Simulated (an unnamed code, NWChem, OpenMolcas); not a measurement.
Abstraction of H: C2H5ClSi + GeH2(CH3) → C2H4ClSi + GeH3(CH3)

Species: C2H5ClSi `C=C[SiH2]Cl`, singlet; GeH2(CH3), doublet; C2H4ClSi `C=C[SiH]Cl`, doublet; GeH3(CH3) (methyl germane), singlet. A radical takes H: the energy is the difference in strength between the Si–H bond broken and the Ge–H bond made.

Shapes, held fixed at every level: PBE0-D4/def2-TZVP. Flexible molecules stand in one conformer, not always the lowest. Programs: unnamed code, NWChem 7.3.0, OpenMolcas 26.06. A level may come from different programs for different species; with the same settings they agree closely. The zero-point and thermal change to 298 K, harmonic and unscaled (PBE0-D4/def2-TZVP), is -0.5 kJ/mol.

```
                             level                    kind  ΔH(298 K) (kJ/mol)  less CCSD(T)/def2-TZVPP
                      MP2/def2-SVP     perturbation theory               +39.0                    +17.4
                    MP2/def2-TZVPP     perturbation theory               +38.5                    +16.9
B3LYP/6-31G* (Cartesian functions)           global hybrid               +21.1                     -0.5
               BHLYP-D4/def2-TZVPP           global hybrid               +22.5                     +0.9
             r2SCAN0-D4/def2-TZVPP           global hybrid               +15.8                     -5.8
                wB97X-V/def2-TZVPP  range-separated hybrid               +21.0                     -0.6
                  CCSD(T)/def2-SVP   coupled cluster or CI               +21.8                     +0.2
                CCSD(T)/def2-TZVPP   coupled cluster or CI               +21.6                      0.0
```

The highest level, CCSD(T)/def2-TZVPP, gives ΔH(298 K) = +21.6 kJ/mol; the levels span +15.8 to +39.0. The column of differences is taken from that level and isn't an error. No measured value is set beside it here. Spin contamination: C2H4ClSi (⟨S²⟩ up to 0.87). Open shells run unrestricted. Relativity is left out for Ge. Outer-core shells of Ge are correlated in most correlated rows, in sets that cover them unevenly.

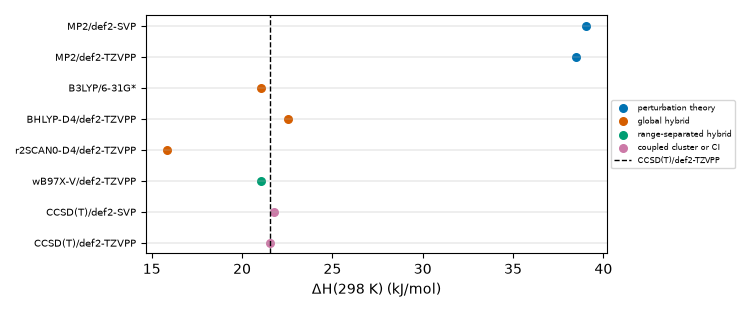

The values of the table, level by level.

Run times: BHLYP-D4/def2-TZVPP single point in the unnamed code (4 runs, 7 to 9 atoms), 2.5 to 4.3 s each on 2 to 4 threads; r2SCAN0-D4/def2-TZVPP single point in the unnamed code (4 runs, 7 to 9 atoms), 4.3 to 7.5 s each on 2 to 4 threads; PBE0-D4/def2-TZVP vibrational analysis in the unnamed code (4 runs, 7 to 9 atoms), 59 s to 2.8 min each on 2 to 4 threads. Each time covers all that its run computed. Some hosts were shared, and the unnamed code was a development build.
